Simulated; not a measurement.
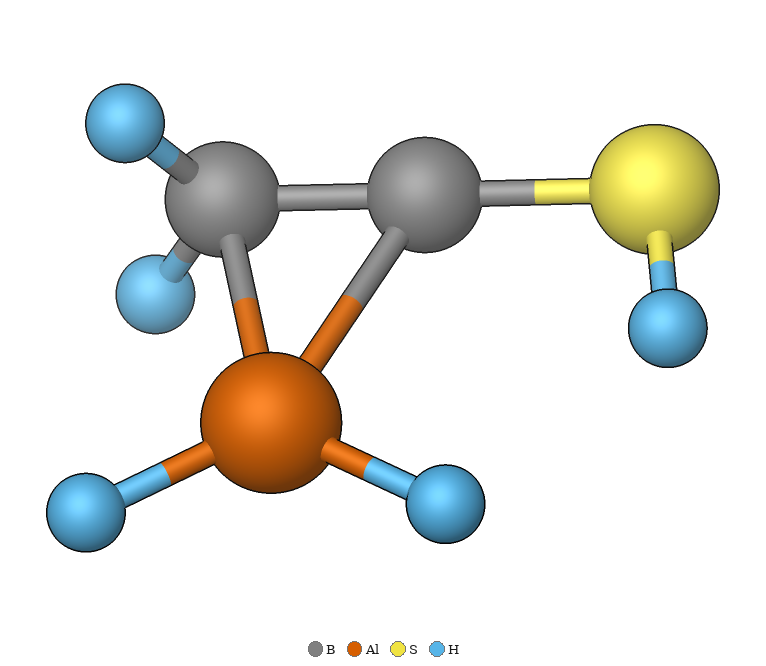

Computed geometry: PBE0-D4/def2-TZVP optimisation. No frequency run is at hand to confirm it as a minimum. Method: RKS PBE0-D4/def2-TZVPP.

What does the calculation give?

The species is AlB₂H₅S.
- HOMO energy (Kohn–Sham orbital): −6.93 eV
- LUMO energy (Kohn–Sham orbital): −1.98 eV
- HOMO–LUMO gap: 4.95 eV
- dispersion correction: −16.4 kJ/mol

Run time: the PBE0-D4/def2-TZVPP run behind this (9 atoms in its input) needed 4.8 s of wall time on 2 threads of Arm Neoverse V1. The host was shared, so the time is rough. The program was a development build.
